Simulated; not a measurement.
## Decaying states in the gap of Rb2NaAlCl3F3

Aim: relax a made-up compound, Rb2NaAlCl3F3, and see how good a tunnel barrier it would be. It is built by putting Cl for part of the F in the Rb2NaAlF6 structure of space group Fm-3m, with the volume rescaled by atomic radii. The parent structure comes from the Materials Project.

Main program and level: unnamed code; r2SCAN DFT, plane waves, PAW files, in the first sound run; inputs show where later runs differ.

The structure was built from a prototype and need not be the compound's stable phase.

**1. Set-up**

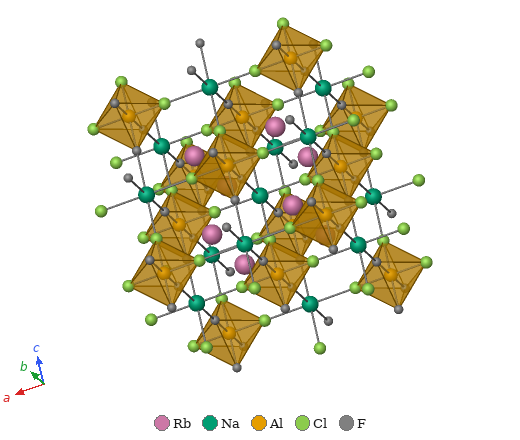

Start, viewed from a free direction; rubidium pink, sodium teal, aluminium orange, chlorine green, fluorine grey. This picture shows the conventional cell, with its axes. Some periodic images of atoms are drawn too.

**2. Relaxing the new crystal**

The substituted atoms don't fit the parent's cell, so cell and atoms relax together. A small smearing keeps the run stable in case the gap closes on the way.

Contents of input.yaml:

```yaml
crystal:
  lattice:
    - [0.0, 4.4567403532, 4.4567403532]
    - [4.4567403532, 0.0, 4.4567403532]
    - [4.4567403532, 4.4567403532, 0.0]
  atoms:
    - { symbol: Rb, position: [0.75, 0.75, 0.75] }
    - { symbol: Rb, position: [0.25, 0.25, 0.25] }
    - { symbol: Na, position: [0.5, 0.5, 0.5] }
    - { symbol: Al, position: [0.0, 0.0, 0.0] }
    - { symbol: Cl, position: [0.781097, 0.218903, 0.218903] }
    - { symbol: Cl, position: [0.218903, 0.218903, 0.781097] }
    - { symbol: F, position: [0.218903, 0.781097, 0.781097] }
    - { symbol: F, position: [0.218903, 0.781097, 0.218903] }
    - { symbol: F, position: [0.781097, 0.218903, 0.781097] }
    - { symbol: Cl, position: [0.781097, 0.781097, 0.218903] }
kpoints:
  mp_grid: { grid: [4, 4, 4] }
scf:
  occupations: { method: gaussian, width: 0.03 }
hamiltonian:
  xc: r2scan
output:
  forces: true
  stress: true
relax:
  f_tol: 0.02
  max_steps: 60
  cell: {}
```

Command:

```
$ dft run input.yaml --threads 2 --pin off --max-ram 4096MiB --backend cpu --events-out ev --progress --plain --runs-dir out
```

Numbers of over 12 decimals in the logs are rounded to 6 here.

What it wrote:

```text
Engine: dft, aarch64-unknown-linux-gnu
Pseudopotentials: kind: paw
Pseudopotential: Rb, paw, valence charge 9, recommended cutoff 500 eV (meta_gga), Rb.paw
Pseudopotential: Na, paw, valence charge 9, recommended cutoff 500 eV (meta_gga), Na.paw
Pseudopotential: Al, paw, valence charge 3, recommended cutoff 500 eV (meta_gga), Al.paw
Pseudopotential: Cl, paw, valence charge 7, recommended cutoff 500 eV (meta_gga), Cl.paw
Pseudopotential: F, paw, valence charge 7, recommended cutoff 500 eV (meta_gga), F.paw
Functional definition: r2SCAN
  parameter k0 = 0.174
  parameter k1 = 0.065
  parameter a1 = 4.9479
  exchange = r2scan_x(k0 = k0, k1 = k1, a1 = a1)
  correlation = r2scan_c
Crystal: 10 atoms, lattice volume = 177.044 Å³
Basis set: ecut = 500 eV, 4573 PW (Γ), exchange–correlation on 192×192×192 points (64 copies of the dense FFT grid, shifted against one another)
Bands: 46, of which v1, the nominal top of the filled ones, is band 36 counted from 1 (35 counted from 0)
Symmetry: 4 space group operations
Space group: Fmm2 (ITA 42), of the structure as read, at distance tolerance 5.6e-5 Å
k-points: 18 of 64 (time reversal used)
Non-local potential: Rb, projectors of the file, l = 0: 3, l = 1: 2, l = 2: 2
Non-local potential: Na, projectors of the file, l = 0: 3, l = 1: 2, l = 2: 1
Non-local potential: Al, projectors of the file, l = 0: 2, l = 1: 2, l = 2: 1
Non-local potential: Cl, projectors of the file, l = 0: 2, l = 1: 2, l = 2: 2
Non-local potential: F, projectors of the file, l = 0: 2, l = 1: 2, l = 2: 1
PAW form: soft (Blöchl's): semilocal exchange-correlation on the pseudo side does not see the compensation charge
PAW frozen core: Rb, regenerated for the run's functional (the file was generated under x = pbe(κ = 0.804, μ = 0.219515), c = pbe(β = 0.066725))
PAW frozen core: Na, regenerated for the run's functional (the file was generated under x = pbe(κ = 0.804, μ = 0.219515), c = pbe(β = 0.066725))
PAW frozen core: Al, regenerated for the run's functional (the file was generated under x = pbe(κ = 0.804, μ = 0.219515), c = pbe(β = 0.066725))
PAW frozen core: Cl, regenerated for the run's functional (the file was generated under x = pbe(κ = 0.804, μ = 0.219515), c = pbe(β = 0.066725))
PAW frozen core: F, regenerated for the run's functional (the file was generated under x = pbe(κ = 0.804, μ = 0.219515), c = pbe(β = 0.066725))
PAW one-centre angular grid: Rb, 302 points (default); XC on 160 Gauss nodes
PAW one-centre angular grid: Na, 302 points (default); XC on 339 of its mesh's 2595 points in the sphere
PAW one-centre angular grid: Al, 302 points (default); XC on 160 Gauss nodes
PAW one-centre angular grid: Cl, 302 points (default); XC on 160 Gauss nodes
PAW one-centre angular grid: F, 302 points (default); XC on 160 Gauss nodes
Initial density: superposition of atomic densities (neutral atoms: chi_scale 0, normalization atom), corrected by the library's trained network
Initial wavefunctions: pseudopotential atomic-orbital guess
Functional: x = r2scan, c = r2scan; τ floored in thin density (d = 2e-4 eV/Å³)
SCF iter   1: F=—  HF=-14279.446825 eV  |F-HF|=—  |Δ(HF+E_count)|=         —  Δρ=7.15e-3  dr2=6.86e-2  dr2_τ=1.68e-1  ethr=1.77e-3  ⟨swp⟩=9.2  Hψ=4307  notcnv=0  defer=4
preconditioner: auto → Resta (q_TF=auto, 2.348 Å⁻¹)  ε∞=2.7  [insulator: Δε(μ)=6.242 eV  Ē_g=17.510 eV  σ=0.030 eV  W_gap=1.00  n_scr=50 (ndim 8)  ℏωp=22.7 eV  f_vac=0.027  D(μ)=0.00/eV (n_scr^D=0)  ε∞_Penn≈2.7]
SCF iter   2: F=—  HF=-14279.667408 eV  |F-HF|=—  |Δ(HF+E_count)|=   2.21e-1  Δρ=3.46e-3  dr2=8.94e-3  dr2_τ=1.58e-3  ethr=9.53e-5  ⟨swp⟩=3.1  Hψ=1772  notcnv=0  defer=77
SCF iter   3: F=—  HF=-14279.665018 eV  |F-HF|=—  |Δ(HF+E_count)|=   2.39e-3  Δρ=1.25e-3  dr2=1.62e-3  dr2_τ=1.88e-4  ethr=1.24e-5  ⟨swp⟩=3.0  Hψ=1492  notcnv=0  defer=59
automatic band count: iteration 3 solves 45 bands in place of 46: the levels show a gap, and the empty bands left out lie too high to hold charge; the band table lists the bands solved (type scf.n_extra_bands for more)
SCF iter   4: F=—  HF=-14279.664836 eV  |F-HF|=—  |Δ(HF+E_count)|=   1.82e-4  Δρ=2.86e-4  dr2=7.19e-5  dr2_τ=1.17e-5  ethr=2.25e-6  ⟨swp⟩=2.0  Hψ=1056  notcnv=0  defer=59
SCF iter   5: F=—  HF=-14279.664688 eV  |F-HF|=—  |Δ(HF+E_count)|=   1.48e-4  Δρ=5.78e-5  dr2=5.04e-6  dr2_τ=7.64e-7  ethr=9.99e-8  ⟨swp⟩=2.0  Hψ=1269  notcnv=0  defer=59
SCF iter   6: F=—  HF=-14279.664690 eV  |F-HF|=—  |Δ(HF+E_count)|=   1.85e-6  Δρ=1.98e-5  dr2=4.77e-7  dr2_τ=7.14e-8  ethr=7.01e-9  ⟨swp⟩=2.2  Hψ=1237  notcnv=0  defer=59
SCF iter   7: F=-14279.664690 eV  HF=-14279.664690 eV  |F-HF|=3.19e-8  |Δ(HF+E_count)|=   1.40e-7  Δρ=8.68e-6  dr2=8.50e-8  dr2_τ=9.16e-9  ethr=1.39e-10  ⟨swp⟩=5.0  Hψ=3084  notcnv=0
SCF 1 converged in 7 iterations: F = -14279.664690 eV  dr2 = 8.50e-8
  greatest PAW one-centre occupation: 1.000 electrons in one spin orbital (limit 2), on the Na atom at site 2 (counted from 0), in its partial waves of l = 0
relax step   1: F+E_penalty+E_count = -14279.66469032 eV  Δ(F+E_penalty+E_count) = +0.000e0 eV  max|allowed force component| = 6.831e0 eV/Å  Δτ_max = 0.0000 Å  P = +14.288 GPa  Ω = 177.044 Å³  (7 SCF iters, dr2 threshold 1.00e-7 eV, accepted)
Crystal: 10 atoms, lattice volume = 190.749 Å³
Basis set: ecut = 500 eV, 4853 PW (Γ), exchange–correlation on 192×192×192 points (64 copies of the dense FFT grid, shifted against one another)
Initial density: handed on by an earlier stage of this run
Initial wavefunctions: those handed on with the density
iter 1 solved again at ethr=4.70e-4 eV; its pass at ethr=3.10e-3 eV (dr2=3.38e-1 eV) is discarded
SCF iter   1: F=—  HF=-14281.664772 eV  |F-HF|=—  |Δ(HF+E_count)|=         —  Δρ=1.44e-2  dr2=3.41e-1  dr2_τ=1.61e0  ethr=4.70e-4  ⟨swp⟩=1.1  Hψ=4224  notcnv=0
automatic band count: iteration 1 solves 41 bands in place of 46: the levels show a gap, and the empty bands left out lie too high to hold charge; the band table lists the bands solved (type scf.n_extra_bands for more)
preconditioner: auto → Resta (q_TF=auto, 2.319 Å⁻¹)  ε∞=2.8  [insulator: Δε(μ)=5.926 eV  Ē_g=16.275 eV  σ=0.030 eV  W_gap=1.00  n_scr=42 (ndim 8)  ℏωp=21.8 eV  f_vac=0.041  D(μ)=0.00/eV (n_scr^D=0)  ε∞_Penn≈2.8]
SCF iter   2: F=—  HF=-14282.457398 eV  |F-HF|=—  |Δ(HF+E_count)|=   7.93e-1  Δρ=7.71e-3  dr2=7.79e-2  dr2_τ=5.38e-3  ethr=4.70e-4  ⟨swp⟩=3.8  Hψ=1541  notcnv=0
SCF iter   3: F=—  HF=-14282.440404 eV  |F-HF|=—  |Δ(HF+E_count)|=   1.70e-2  Δρ=3.71e-3  dr2=1.79e-2  dr2_τ=1.91e-3  ethr=1.08e-4  ⟨swp⟩=3.2  Hψ=1536  notcnv=0  defer=5
[...]
relax step   6: F+E_penalty+E_count = -14283.43971566 eV  Δ(F+E_penalty+E_count) = -3.111e-2 eV  max|allowed force component| = 9.936e-2 eV/Å  Δτ_max = 0.0340 Å  P = +0.130 GPa  Ω = 206.812 Å³  energy of the carried Pulay correction = -8.801e-3 eV  (7 SCF iters, dr2 threshold 1.00e-6 eV, accepted)
relax step   7: F+E_penalty+E_count = -14283.44493066 eV  Δ(F+E_penalty+E_count) = -5.215e-3 eV  max|allowed force component| = 1.495e-1 eV/Å  Δτ_max = 0.0475 Å  P = +0.018 GPa  Ω = 207.521 Å³  energy of the carried Pulay correction = -8.985e-3 eV  (6 SCF iters, dr2 threshold 6.17e-7 eV, accepted)
relax step   8: F+E_penalty+E_count = -14283.45270771 eV  Δ(F+E_penalty+E_count) = -7.777e-3 eV  max|allowed force component| = 1.215e-1 eV/Å  Δτ_max = 0.1335 Å  P = -0.009 GPa  Ω = 208.739 Å³  energy of the carried Pulay correction = -9.298e-3 eV  (7 SCF iters, dr2 threshold 1.00e-6 eV, accepted)
relax step   9: F+E_penalty+E_count = -14283.45414798 eV  Δ(F+E_penalty+E_count) = -1.440e-3 eV  max|allowed force component| = 3.975e-2 eV/Å  Δτ_max = 0.0308 Å  P = +0.020 GPa  Ω = 209.531 Å³  energy of the carried Pulay correction = -9.500e-3 eV  (6 SCF iters, dr2 threshold 9.22e-7 eV, accepted)
relax step  10: F+E_penalty+E_count = -14283.45475426 eV  Δ(F+E_penalty+E_count) = -6.063e-4 eV  max|allowed force component| = 1.490e-2 eV/Å  Δτ_max = 0.0165 Å  P = -0.037 GPa  Ω = 209.494 Å³  energy of the carried Pulay correction = -9.491e-3 eV  (6 SCF iters, dr2 threshold 9.88e-8 eV, accepted)
relax step  11: F+E_penalty+E_count = -14283.45482991 eV  Δ(F+E_penalty+E_count) = -7.565e-5 eV  max|allowed force component| = 1.206e-2 eV/Å  Δτ_max = 0.0033 Å  P = -0.016 GPa  Ω = 209.431 Å³  energy of the carried Pulay correction = -9.475e-3 eV  (6 SCF iters, dr2 threshold 9.24e-9 eV, accepted)
relax step  12: F+E_penalty+E_count = -14283.47422124 eV  Δ(F+E_penalty+E_count) = -1.939e-2 eV  max|allowed force component| = 1.241e-2 eV/Å  Δτ_max = 0.0000 Å  P = +0.142 GPa  Ω = 209.431 Å³  stress off target by 2.70e-1 GPa  SCF on the basis re-selected at this cell (its energy is not comparable with the rows above)  (8 SCF iters)
relax step  13: F+E_penalty+E_count = -14283.47598540 eV  Δ(F+E_penalty+E_count) = -1.764e-3 eV  max|allowed force component| = 3.003e-2 eV/Å  Δτ_max = 0.0485 Å  P = +0.001 GPa  Ω = 211.438 Å³  energy of the carried Pulay correction = -5.016e-4 eV  (7 SCF iters, dr2 threshold 1.82e-7 eV, accepted)
relax step  14: F+E_penalty+E_count = -14283.47609390 eV  Δ(F+E_penalty+E_count) = -1.085e-4 eV  max|allowed force component| = 1.794e-2 eV/Å  Δτ_max = 0.0053 Å  P = +0.013 GPa  Ω = 211.548 Å³  energy of the carried Pulay correction = -5.177e-4 eV  (6 SCF iters, dr2 threshold 5.64e-8 eV, accepted)
iter 1 solved again at ethr=2.11e-7 eV; its pass at ethr=3.10e-3 eV (dr2=1.52e-4 eV) is discarded
SCF iter   1: F=—  HF=-14283.476609 eV  |F-HF|=—  |Δ(HF+E_count)|=         —  Δρ=8.35e-5  dr2=5.17e-7  dr2_τ=1.65e-6  ethr=2.11e-7  ⟨swp⟩=3.8  Hψ=6562  notcnv=0
preconditioner: auto → Resta (q_TF=auto, 2.280 Å⁻¹)  ε∞=2.9  [insulator: Δε(μ)=5.749 eV  Ē_g=13.706 eV  σ=0.030 eV  W_gap=1.00  n_scr=42 (ndim 8)  ℏωp=18.8 eV  f_vac=0.070  D(μ)=0.00/eV (n_scr^D=0)  ε∞_Penn≈2.9]
SCF iter   2: F=—  HF=-14283.476578 eV  |F-HF|=—  |Δ(HF+E_count)|=   3.05e-5  Δρ=4.22e-5  dr2=1.36e-7  dr2_τ=2.10e-6  ethr=7.18e-10  ⟨swp⟩=3.1  Hψ=1544  notcnv=0
SCF iter   3: F=—  HF=-14283.476580 eV  |F-HF|=—  |Δ(HF+E_count)|=   1.60e-6  Δρ=3.38e-6  dr2=1.04e-8  dr2_τ=4.42e-9  ethr=1.89e-10  ⟨swp⟩=2.0  Hψ=1458  notcnv=0
SCF iter   4: F=—  HF=-14283.476580 eV  |F-HF|=—  |Δ(HF+E_count)|=   3.83e-9  Δρ=7.09e-7  dr2=6.42e-10  dr2_τ=1.68e-10  ethr=1.44e-11  ⟨swp⟩=2.1  Hψ=1367  notcnv=0
SCF iter   5: F=—  HF=-14283.476580 eV  |F-HF|=—  |Δ(HF+E_count)|=  4.67e-10  Δρ=2.93e-7  dr2=1.65e-10  dr2_τ=2.01e-11  ethr=1.00e-12  ⟨swp⟩=5.0  Hψ=3060  notcnv=0
SCF iter   6: F=-14283.476580 eV  HF=-14283.476580 eV  |F-HF|=3.64e-12  |Δ(HF+E_count)|=  7.46e-11  Δρ=5.55e-8  dr2=1.10e-11  dr2_τ=1.11e-12  ethr=1.00e-12  ⟨swp⟩=4.0  Hψ=2628  notcnv=0
SCF 15 converged in 6 iterations: F = -14283.476580 eV  dr2 = 1.10e-11
relax step  15: F+E_penalty+E_count = -14283.47657978 eV  Δ(F+E_penalty+E_count) = -4.859e-4 eV  max|allowed force component| = 1.805e-2 eV/Å  Δτ_max = 0.0000 Å  P = +0.011 GPa  Ω = 211.548 Å³  stress off target by 3.53e-2 GPa  SCF on the basis re-selected at this cell (its energy is not comparable with the rows above)  (6 SCF iters)
basis re-selected at this cell: Δ(F+E_penalty+E_count) = -4.859e-4 eV, ΔP = -0.002 GPa vs the last step (what re-selecting the basis moved, of the pressure what is left beyond the Pulay correction that the steps carried, after the strain that the cell walked since its last selection, with what the two solves' SCF thresholds leave and, on support functions, any second-order correction that the steps lacked; it is no m [...]
SCF converged after 6 iterations
Free energy (F): -14283.476580 eV
Harris-Foulkes:  -14283.476580 eV  (|F-HF|=3.64e-12)
Internal energy: -14283.476580 eV  (E = F + TS)
E sigma→0 (E₀):  -14283.476580 eV
Fermi energy:    4.654400 eV
--- Per-component energies (eV) ---
  E_band       = -592.762415
  E_kinetic    = 1647.700497
  E_local      = -5130.968510  (includes V_loc(G=0)·N_el)
  E_nonlocal   = 771.438866
  E_hartree    = 1761.962569
  E_xc         = -878.693937
  E_vxc        = -1149.948948  (∫ρ·V_xc dr)
  E_paw        = -8619.337996  (= ΣΔE_a)
  E_vpaw       = -325.637550  (= ΣTr[D̂ρ^β])
  E_aug_tail   = 0.003194  (compensation charges beyond the density's cutoff)
  E_vtau       = 70.724891  (kinetic-family band-sum trace: ∫τ·v_τ [+ j·A + Jᵃ·Aᵃ] dr)
  E_ewald      = -3834.697638
  E_core_change = -0.883625  (= ΣΔE_core)
  E_smearing   = -0.000000  (= −TS)
  E_closure    = -0.000000  (closes the sum)
  Σ components = -14283.476580   (vs F -14283.476580, Δ=0.00e0)
--- Forces (eV/Å), atoms counted from 1 ---
  atom   1  Rb     0.00013607     0.00000000     0.00000000
  atom   2  Rb     0.00013607     0.00000000     0.00000000
  atom   3  Na     0.00422909     0.00000000     0.00000000
  atom   4  Al    -0.00926730     0.00000000     0.00000000
  atom   5  Cl    -0.01804679     0.00000000     0.00000000
  atom   6  Cl     0.00551603     0.00000000    -0.00338164
  atom   7  F     -0.00256013     0.00000000     0.00000000
  atom   8  F      0.00716155     0.00222161     0.00000000
  atom   9  F      0.00716155    -0.00222161     0.00000000
  atom  10  Cl     0.00551603     0.00000000     0.00338164
  max |Σ_I F_I| component: 1.78e-5 eV/Å
--- Stress (GPa, compression-positive) ---
       -0.000273       0.000000       0.000000
        0.000000       0.035267       0.000000
        0.000000       0.000000      -0.000950
  P = ⅓ Tr σ = 0.0113 GPa (0.113 kbar)
--- Relaxed structure (13 steps of the walk, 13 accepted, 2 SCFs on fresh bases) ---
  F+E_penalty+E_count = -14283.47657978 eV   max|allowed force component| = 1.805e-2 eV/Å   (the final SCF, on the basis selected at the relaxed cell)
  cell:  # Å, volume = 211.5484 Å³
    - [0.0, 4.068718, 5.115926]
    - [5.081570, 0.0, 5.115926]
    - [5.081570, 4.068718, 0.0]
  atoms:
    - { symbol: Rb, position: [0.751481, 0.748519, 0.748519] }
    - { symbol: Rb, position: [0.251481, 0.248519, 0.248519] }
    - { symbol: Na, position: [0.501718, 0.498282, 0.498282] }
    - { symbol: Al, position: [0.018151, -0.018151, -0.018151] }
    - { symbol: Cl, position: [0.770577, 0.229423, 0.229423] }
    - { symbol: Cl, position: [0.239678, 0.231617, 0.760322] }
    - { symbol: F, position: [0.191267, 0.808733, 0.808733] }
    - { symbol: F, position: [0.218002, 0.781998, 0.210735] }
    - { symbol: F, position: [0.789265, 0.210735, 0.781998] }
    - { symbol: Cl, position: [0.768383, 0.760322, 0.231617] }
```

The job ended after 3.7 min (2 threads of Arm Neoverse V2, shared host; peak memory 1 GiB).

Relaxation path:

```
step  energy less that of the first step (eV)  largest force component (eV/Å)  pressure (GPa)  volume (Å³)
   1                                   0.0000                          6.8308           14.29       177.04
   2                                  -2.7716                          2.3861            3.05       190.75
   3                                  -3.3956                          1.4089            0.42       200.08
   4                                  -3.6949                          0.5748            1.13       197.83
   5                                  -3.7439                          0.2251           -0.78       211.97
   6                                  -3.7750                          0.0994            0.13       206.81
   7                                  -3.7802                          0.1495            0.02       207.52
   8                                  -3.7880                          0.1215           -0.01       208.74
   9                                  -3.7895                          0.0398            0.02       209.53
  10                                  -3.7901                          0.0149           -0.04       209.49
  11                                  -3.7901                          0.0121           -0.02       209.43
 12*                                  -3.8095                          0.0124            0.14       209.43
  13                                  -3.8113                          0.0300            0.00       211.44
  14                                  -3.8114                          0.0179            0.01       211.55
 15*                                  -3.8119                          0.0180            0.01       211.55
```

Relaxation steps marked * repeat the geometry before them on a plane-wave basis chosen anew for their cell, so energy and pressure can jump there.

The run keeps the 4 symmetry operations that it works with, so distortions that break them were not tested.

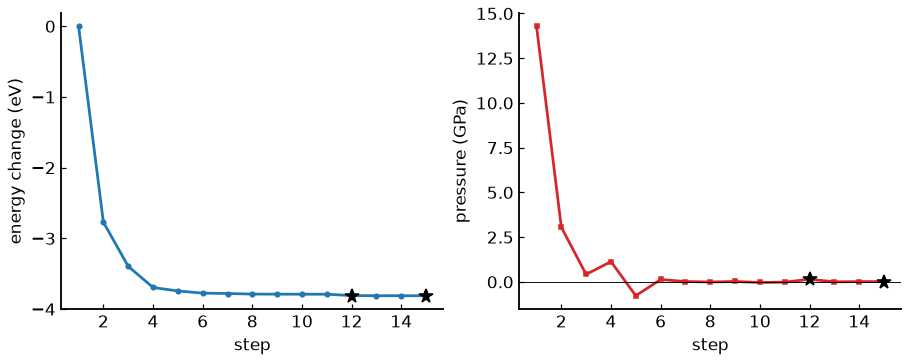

Energy and pressure along the relaxation. Stars mark steps on a basis chosen anew.

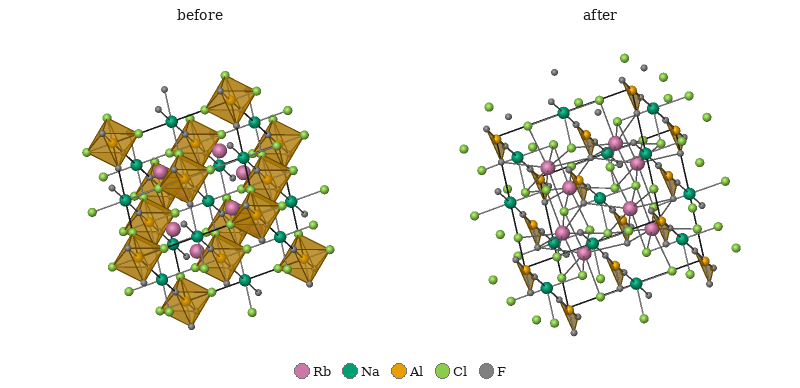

Before and after, at one scale. Bonds to atoms that aren't drawn are left out.

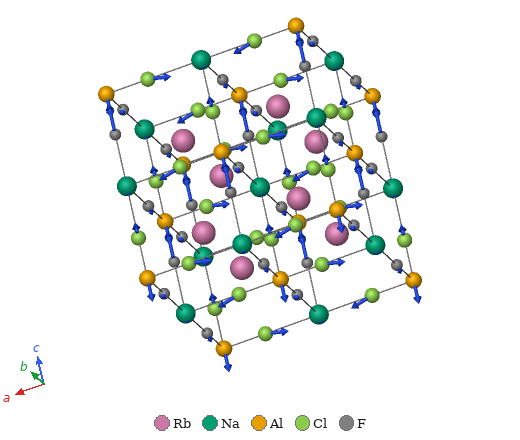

Displacements in the relaxation, exaggerated, measured against the changing cell; the longest in the cell stands for 0.28 Å. Some periodic images of atoms are drawn too.

```
     cell as run  before  after   change
           a (Å)   6.303  6.537   +3.7 %
           b (Å)   6.303  7.211  +14.4 %
           c (Å)   6.303  6.510   +3.3 %
           α (°)   60.00  56.63   -5.6 %
           β (°)   60.00  67.10  +11.8 %
           γ (°)   60.00  56.27   -6.2 %
volume (Å³/atom)   17.70  21.15  +19.5 %
```

The atoms that moved most (Å, as changes of fractional coordinates times the final cell):

```
atom      dx      dy      dz  length
  F7   0.281   0.000   0.000   0.281
 Al4  -0.184   0.000   0.000   0.184
 Cl6  -0.041   0.000   0.171   0.176
Cl10  -0.041   0.000  -0.171   0.176
 Cl5   0.107   0.000   0.000   0.107
  F9  -0.037   0.037   0.000   0.052
  F8  -0.037  -0.037   0.000   0.052
 Na3  -0.017   0.000   0.000   0.017
```

Numbers from this step:

```yaml
free_energy: -14283.4766 eV
fermi_energy: 4.654 eV
pressure: 0.01135 GPa
```

The largest force component on a free atom ends at 0.018 eV/Å.

[end of part 1 of 3]

[Logs are printed without paths, hosts, clocks, repeated set-up lines and the standing remarks that a program may print on its own settings, such as how far it seeks lower states.]

[Hosts, paths, dates, database ids (printed as entryN), source tags and the programs' standing remarks are cut or masked in the printed files.]
